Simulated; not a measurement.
# Na3TlC: a trial structure relaxed

The task: take a trial cell of Na3TlC to zero force and stress.

Program: an electronic-structure code. Level of theory: DFT PBE, scalar-relativistic, plane waves, PAW. These are calculated values, not measurements.

2 further runs of the same task are left out: 1 that didn't finish, 1 set aside as unsound or not needed.

## (1) Starting point

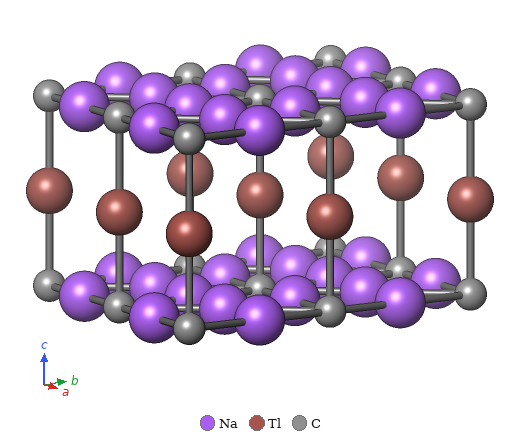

The starting structure, seen slightly off an axis (sodium purple, thallium brown, carbon grey). 2×2×1 cells are drawn. Atoms on the faces are drawn again on the opposite ones.

Coordinates:

```cif
data_structure
_symmetry_space_group_name_H-M 'P 1'
_symmetry_Int_Tables_number 1
_cell_length_a 5.4640
_cell_length_b 5.4640
_cell_length_c 4.8579
_cell_angle_alpha 90.000
_cell_angle_beta 90.000
_cell_angle_gamma 120.000
_cell_volume 125.60
loop_
_atom_site_label
_atom_site_type_symbol
_atom_site_fract_x
_atom_site_fract_y
_atom_site_fract_z
_atom_site_occupancy
Na1 Na 0.50000 0.00000 0.00000 1
Na2 Na 0.00000 0.50000 0.00000 1
Na3 Na 0.50000 0.50000 0.00000 1
Tl1 Tl 0.00000 0.00000 0.50000 1
C1 C 0.00000 0.00000 0.00000 1
```

A structure generator made this guess: random cell by space group and Wyckoff sites (P6/mmm, No. 191). The dimensions are guesses.

## (2) Probe: one point on a coarse mesh

File input.yaml:

```yaml
crystal:
  lattice:
    - [5.4640117, 0.0, 0.0]
    - [-2.73200585, 4.73197294, 0.0]
    - [0.0, 0.0, 4.85792926]
  atoms:
    - { symbol: Na, position: [0.5, 0.0, 0.0] }
    - { symbol: Na, position: [0.0, 0.5, 0.0] }
    - { symbol: Na, position: [0.5, 0.5, 0.0] }
    - { symbol: Tl, position: [0.0, 0.0, 0.5] }
    - { symbol: C, position: [0.0, 0.0, 0.0] }
basis:
  ecutwfc: 420
kpoints:
  mp_grid: { grid: [6, 6, 4] }
hamiltonian:
  xc: pbe
scf:
  occupations: { method: gaussian, width: 0.1 }
  lower_state_search: "off"
output:
  forces: true
  stress: true
  eigenvalues: true
```

Run with:

```bash
$ dft run input.yaml --threads 1 --pin off --max-ram 2560MiB --backend cpu --events-out ev --progress --plain --runs-dir out
```

The log of the run (excerpt; [...] marks lines left out):

```text
[...]
SCF converged after 8 iterations
Free energy (F): -16149.766789 eV
[...]
E sigma→0 (E₀):  -16149.757062 eV
Entropy (-TS):   -0.019453 eV (-3.891 meV/atom)
Fermi energy:    5.047222 eV
[...]
--- Forces (eV/Å), atoms counted from 1 ---
  atom   1  Na     0.00000000     0.00000000     0.00000000
  atom   2  Na    -0.00000000     0.00000000     0.00000000
  atom   3  Na    -0.00000000     0.00000000     0.00000000
  atom   4  Tl     0.00000000    -0.00000000     0.00000000
  atom   5  C     -0.00000000     0.00000000     0.00000000
[...]
--- Stress (GPa, compression-positive) ---
        2.857589       0.000000       0.000000
        0.000000       2.857589       0.000000
        0.000000       0.000000      -2.847136
  P = ⅓ Tr σ = 0.9560 GPa (9.560 kbar)
--- Band table (eV; the first three rows and the last of 21) ---
  k-point 0: bands = ["-48.6422", "-48.5927", "-48.5927", "-20.9343", "-20.6303", "-20.6303", "-20.5415", "-20.4801", "-20.4801", "-20.4128", "-20.4128", "-20.3234", "-7.2864", "-6.6943", "-6.6943", "-6.6033", "-6.6033", "-4.5608", "0.9864", "2.2120", "3.1636", "3.1636", "4.3016", [...]
[...]
```

Run time: 3 s. Hardware: 1 thread of AMD EPYC 7R13 (Zen 3), shared host; peak memory 0.44 GiB.

The probe gives pressure 1.0 GPa, largest force 0.00 eV/Å, gap on this mesh none (metal). A guess like this is first relaxed loosely on the coarse mesh.

(Part 1 of 4 ends here.)
